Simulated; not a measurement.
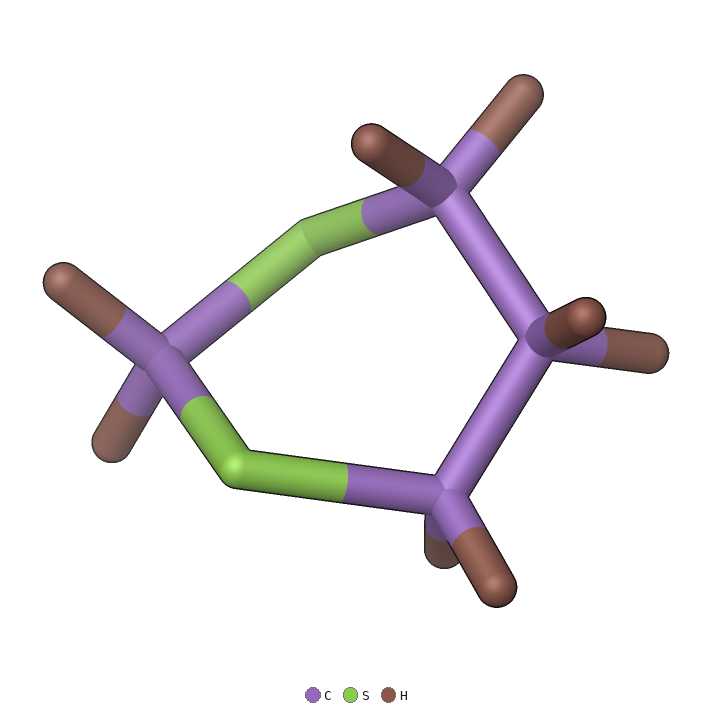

The structure as it stands in the input.

Input file:

```yaml
crystal:
  periodic: [false, false, false]
  atoms:
    - {symbol: C, position_ang: [0.200687, 1.300405, 0.332342]}
    - {symbol: C, position_ang: [-0.573809, 0.859598, -0.905953]}
    - {symbol: S, position_ang: [0.162273, -0.585916, -1.695795]}
    - {symbol: C, position_ang: [-0.284101, -1.846998, -0.472449]}
    - {symbol: S, position_ang: [-0.445972, -1.239972, 1.227711]}
    - {symbol: C, position_ang: [0.725316, 0.130654, 1.159513]}
    - {symbol: H, position_ang: [-0.457295, 1.922673, 0.947562]}
    - {symbol: H, position_ang: [1.051602, 1.921616, 0.034545]}
    - {symbol: H, position_ang: [-0.586177, 1.643646, -1.664713]}
    - {symbol: H, position_ang: [-1.610726, 0.625766, -0.660175]}
    - {symbol: H, position_ang: [0.490859, -2.613169, -0.534164]}
    - {symbol: H, position_ang: [-1.244795, -2.300916, -0.722259]}
    - {symbol: H, position_ang: [0.903485, 0.426457, 2.194566]}
    - {symbol: H, position_ang: [1.668651, -0.243823, 0.759268]}
basis:
  gaussian: {orbitals: def2-SVP}
hamiltonian: {xc: {name: PBE}}
md: {timestep: 2 fs, n_steps: 20, ensemble: nve, temperature: 300, initial_velocities: maxwell_boltzmann, seed: 400}
```

It was started with:

```sh
dft run in.yaml --threads 2 --pin off --events-out ev --progress --plain --max-ram 22528MiB --backend cpu
```

What the program printed (its end):

```
mean field -25923.81845275 eV, -952.6827563433 hartree, gradient 2.6e-5 eV, S^2 0.000000; 1 other end points of the search recorded, 0 dependent functions left out
the calculation of the forces begins
reference -25923.81848683 eV, -952.6827575957 hartree; 32, 32 occupied and 100, 100 virtual orbitals, 1506 factors
md step    20: t =    40.00 fs  T =   201.4 K  F+E_penalty+E_count = -25923.81845275 eV  E_kin = 0.312448 eV  conserved = -25923.50600437 eV  (31 SCF iters)
Total energy: -25923.81848683 eV, -952.6827575957 hartree
Atom 0 at     0.178700     1.292214     0.366245 Å, force    -1.257022     1.298248     0.389289 eV/Å
Atom 1 at    -0.526434     0.908337    -0.945259 Å, force     0.018289    -0.969264     0.702148 eV/Å
Atom 2 at     0.147497    -0.581609    -1.743347 Å, force     0.191407    -0.444499     0.051677 eV/Å
Atom 3 at    -0.255469    -1.884669    -0.471296 Å, force     1.033001     0.293659     0.537500 eV/Å
Atom 4 at    -0.462052    -1.243003     1.287539 Å, force     0.105352    -0.257228    -0.950405 eV/Å
Atom 5 at     0.734015     0.121566     1.128466 Å, force     2.081480    -0.824040     1.193880 eV/Å
Atom 6 at    -0.627044     1.808974     1.012285 Å, force     0.862920    -0.497088    -0.524904 eV/Å
Atom 7 at     0.936639     2.090303     0.165079 Å, force     0.096143    -0.387169     0.102044 eV/Å
Atom 8 at    -0.438398     1.691005    -1.662069 Å, force     0.297374     1.076904    -1.158377 eV/Å
Atom 9 at    -1.603483     0.758707    -0.845206 Å, force    -0.529834    -0.124181     0.397713 eV/Å
Atom 10 at     0.630798    -2.600446    -0.497146 Å, force    -0.825036     0.434884    -0.051544 eV/Å
Atom 11 at    -1.194169    -2.391831    -0.703218 Å, force    -0.368911    -0.347826    -0.195615 eV/Å
Atom 12 at     1.005511     0.362168     2.205432 Å, force    -0.279411     0.141837    -0.745973 eV/Å
Atom 13 at     1.739775    -0.303193     0.709597 Å, force    -1.425753     0.605763     0.252568 eV/Å
Dipole moment:     0.033799     0.208772     0.060148 e Å
```

Self-consistency was reached.

The calculation behind this (14 atoms in its input) took 60 s on 2 threads of AMD EPYC 7R13. The host was shared, and the program was a development build.
